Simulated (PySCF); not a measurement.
**CH$_{11}$Ge$_{2}$NSi: density, localisation and related maps**

```xyz
16

C     1.9319   -0.6925   -0.8984
N     1.4342    0.6571   -1.0888
Ge    0.6461    1.5742    0.2843
Ge   -1.0413    0.1673    1.2322
Si   -2.4844   -1.0418   -0.1705
H     2.8951   -0.7374   -0.3762
H     1.2014   -1.2502   -0.3076
H     2.0424   -1.1896   -1.8651
H     2.0858    1.1964   -1.6436
H     0.1687    2.8246   -0.4243
H     1.6651    2.1043    1.3045
H    -1.8125    1.0435    2.1995
H    -0.3405   -0.7357    2.2341
H    -3.3708   -1.8892    0.6291
H    -1.7242   -1.8985   -1.0823
H    -3.3047   -0.1236   -0.9609
```

Geometry: GFN2-xTB.

These are results of CAM-B3LYP/def2-SVPD, SCF density, gas phase in PySCF, not measurements.

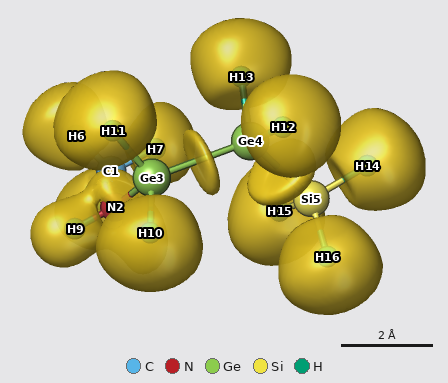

Figure 1. Isosurface of the ELF at 0.75 (yellow), seen from one side. Only the valence region is drawn (cores and ρ < 0.01 e/Å³ removed).

Q: What do the ELF domains correspond to?

A: The ELF exceeds this value in one region between bonded Ge–Ge atoms (shared pairs), one region between bonded Ge–Si atoms (shared pairs), ten regions around hydrogen nuclei and one joined region spread over several atoms (H, N), in which their bonds and any lone pairs are merged. Along the contacts the grid gives the following. C–N (1.45 Å): the ELF peaks at about 0.95 between the atoms: a covalent bond. Ge–N (1.83 Å): the ELF peaks at about 0.90 in the valence shell of N, 0.6 Å from its nucleus, and is about 0.50 at the midpoint.

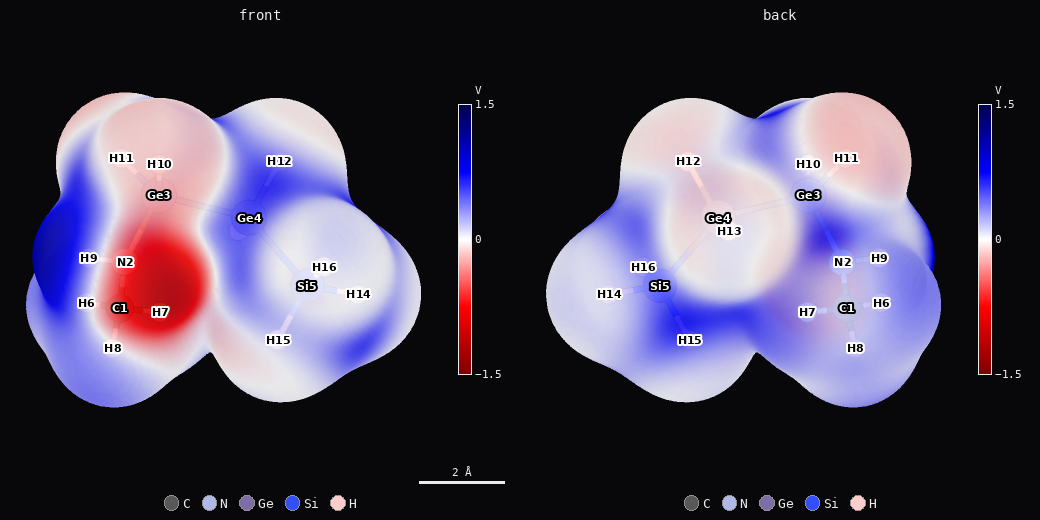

Figure 2. The molecular electrostatic potential painted on the density surface at 0.001 e/bohr³, seen from the front and from behind; the colour scale runs from red (negative) to blue (positive).

Q: Describe the electrostatic potential map.

A: The most negative region (about −1.1 V) lies over N2, the most positive (about +1.1 V) over H9. N2 is a likely acceptor of a hydrogen bond.

Q: What dipole moment does the calculation give?

A: Its dipole moment is 0.67 D.

Run time: the TDDFT CAM-B3LYP/def2-SVPD run behind this (16 atoms in its input) took 2.1 min of wall time on one thread of Arm Neoverse N1, with a peak memory of 1 GiB. The host was shared, so the time is rough.
